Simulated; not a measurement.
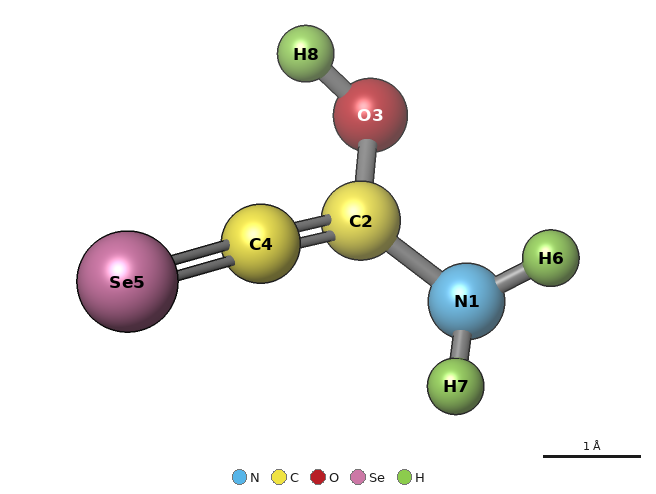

Orthographic view. Atoms fade into the background with distance from the viewer. Computed geometry: PBE0-D4/def2-TZVP optimisation. No frequency run is at hand to confirm it as a minimum.

Write a Z-matrix (Å, degrees) in the order of the atom numbers, with these reference atoms: 2 to 1; 3 to 2, 1; 4 to 2, 3, 1; 5 to 4, 3, 2; 6 to 1, 2, 4; 7 to 1, 6, 2; 8 to 3, 2, 4.

```
N  
C    1   1.387
O    2   1.362   1   111.8
C    2   1.318   3   123.7   1  -178.1
Se   4   1.706   3   151.9   2  -171.2
H    1   1.013   2   113.1   4  -121.5
H    1   1.008   6   111.7   2  -129.3
H    3   0.962   2   108.8   4    14.2
```

Cost: the PBE0-D4/def2-TZVP relaxation behind this (8 atoms in its input) needed 23 s of wall time on 4 threads of Intel Xeon Platinum 8488C. The host was shared, so the time is rough. The program was a development build.
